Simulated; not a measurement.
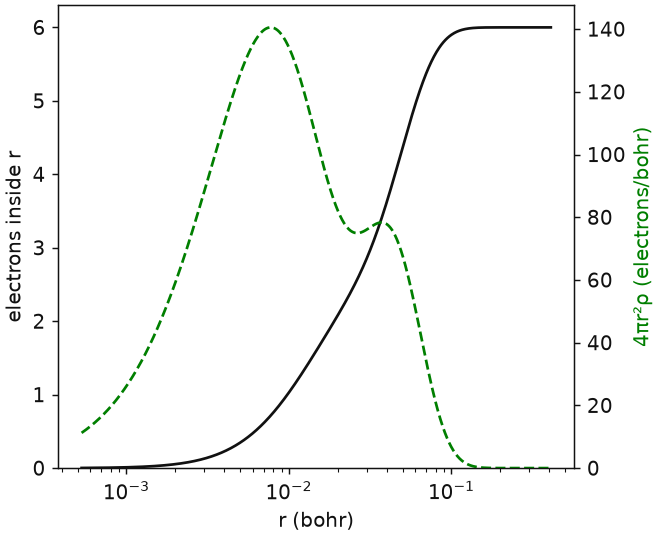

System: the Am⁸⁹⁺ ion, configuration [He] 2s2 2p2 (2p1/2: 2). Computed with the in-house radial solver: Dirac Kohn-Sham, LDA (Slater exchange, Perdew-Wang correlation), spin-unpolarised, spherical densities, finite nucleus.

The plot shows the number of electrons inside radius r (solid) and the radial density 4πr²ρ (dashed).

Question: Read the plot.

Answer: The count levels off at 6 electrons. Half of them lie within 0.0320 bohr, 90 % within 0.0707 bohr and 99 % within 0.108 bohr. The radial density has a minimum at 0.0263 bohr, where the count stands at 2.6; this parts the shells that the density resolves.

The run behind this needed 0.04 s of wall time on one thread of Arm Neoverse V2. The host was shared with other jobs.
